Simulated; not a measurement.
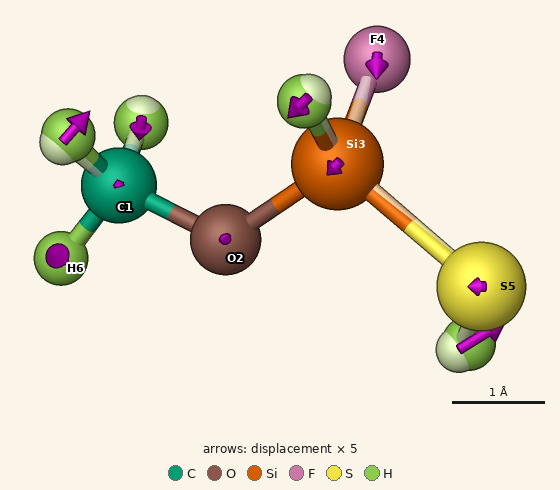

A relaxation of CH5FOSSi. The starting structure is drawn faded, the final one solid; purple arrows show the displacements, 5 times their true length. The two geometries are superimposed by the best rigid fit.

A ball-and-stick model, seen at a tilt.

The start comes from PBE-D4/def2-SVP.

All numbers below come from an electronic-structure code, RKS PBE0-D4/def2-TZVP.

The input:
```yaml
crystal:
  periodic: [false, false, false]
  atoms:
    - {symbol: C, position_ang: [-0.461232, -1.546896, 0.281544]}
    - {symbol: O, position_ang: [0.453663, -0.462263, 0.180848]}
    - {symbol: Si, position_ang: [-0.011121, 1.129189, 0.042116]}
    - {symbol: F, position_ang: [-1.123162, 1.210227, -1.160642]}
    - {symbol: S, position_ang: [1.751193, 2.249964, -0.379458]}
    - {symbol: H, position_ang: [0.117097, -2.492578, 0.254603]}
    - {symbol: H, position_ang: [-1.030862, -1.518312, 1.238440]}
    - {symbol: H, position_ang: [-1.188845, -1.555166, -0.559346]}
    - {symbol: H, position_ang: [-0.671416, 1.690977, 1.260692]}
    - {symbol: H, position_ang: [2.247786, 1.243659, -1.155897]}
basis:
  gaussian: {orbitals: def2-TZVP}
hamiltonian: {xc: pbe0, dispersion: d4}
relax: {f_tol: 0.005, max_steps: 150}
```

Q: Which element moves most?

A: Hydrogen: up to 0.13 Å, against 0.07 Å for fluorine.

Q: What happened in the run?

A: H10 moves most after the best rigid fit: 0.13 Å. By element the largest moves are H 0.13 Å, F 0.07 Å, Si 0.05 Å, S 0.04 Å, O 0.02 Å, C 0.02 Å. Some distances before and after: Si3–F4 1.640 → 1.597 Å, O2–Si3 1.664 → 1.623 Å, Si3–S5 2.131 → 2.109 Å, S5–H10 1.365 → 1.345 Å. Over 13 accepted moves (14 points after the start) the energy falls by 2.09 kcal/mol. Largest force component: 0.99 eV/Å at the start, 0.003 eV/Å at the end. The line search rejected the trial step at point 11 of the run, counted from 0.

Run time: a run of the PBE0-D4/def2-TZVP relaxation behind this (10 atoms in its input) needed 60 s on 4 threads of Intel Xeon at 2.8 GHz. The command was `dft run in.yaml --threads 4 --pin off --events-out ev --progress --plain --max-ram 10444MiB`. The host was shared, so the time is rough. The program was a development build.
